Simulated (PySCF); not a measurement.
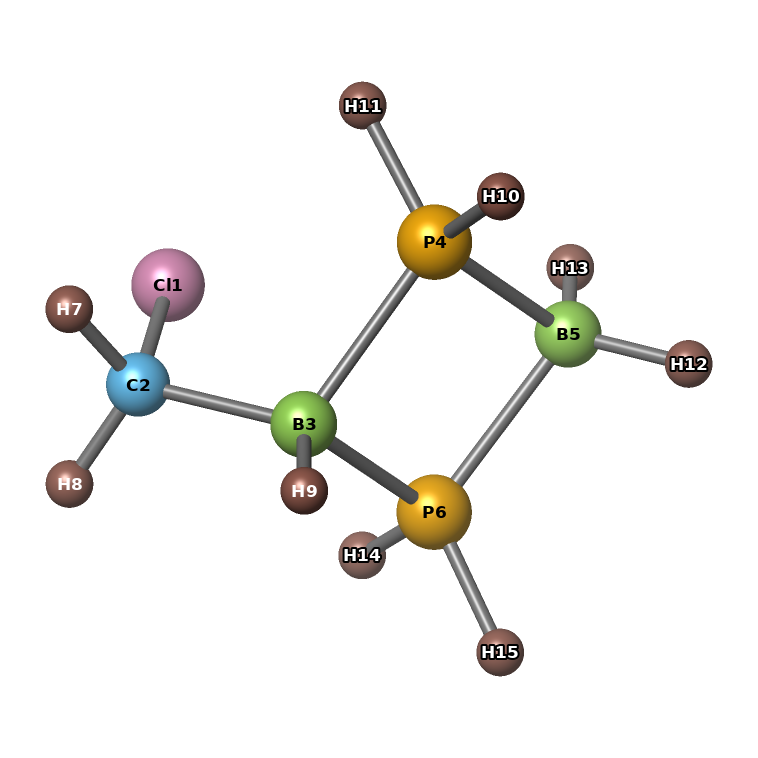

Computed geometry: GFN2-xTB optimisation. No frequency run is at hand to confirm it as a minimum. Electric field gradients from the ground-state density, B3LYP/pcJ-1 (PySCF 2.14.0), non-relativistic apart from any core potentials.

Give the largest field-gradient component, the quadrupole coupling constant and the asymmetry for 35Cl at Cl1 (Q = −81.7 mb), 11B at B3 (Q = 40.59 mb), 11B at B5 (Q = 40.59 mb), 2H at H7 (Q = 2.86 mb), 2H at H9 (Q = 2.86 mb), 2H at H10 (Q = 2.86 mb), 2H at H11 (Q = 2.86 mb).

```
atom  V_zz (a.u.)  e²qQ/h (MHz)     η
 Cl1        3.598         −69.1  0.01
  B3       −0.160         −1.52  0.96
  B5        0.183          1.74  1.00
  H7        0.295         0.198  0.08
  H9        0.226         0.152  0.01
 H10        0.200         0.134  0.04
 H11        0.204         0.137  0.03
```

The geometry is semi-empirical. Around B, P such bond lengths and angles can be off by a tenth of an ångström or more and by several degrees, and values that hang on the shape move with them.

Time and hardware: the B3LYP/pcJ-1 indirect spin-spin coupling run behind this (15 atoms in its input) took 73 s (wall time) on one thread of Intel Xeon Platinum 8488C, with a peak memory of 1.1 GiB. The host was shared with other jobs.
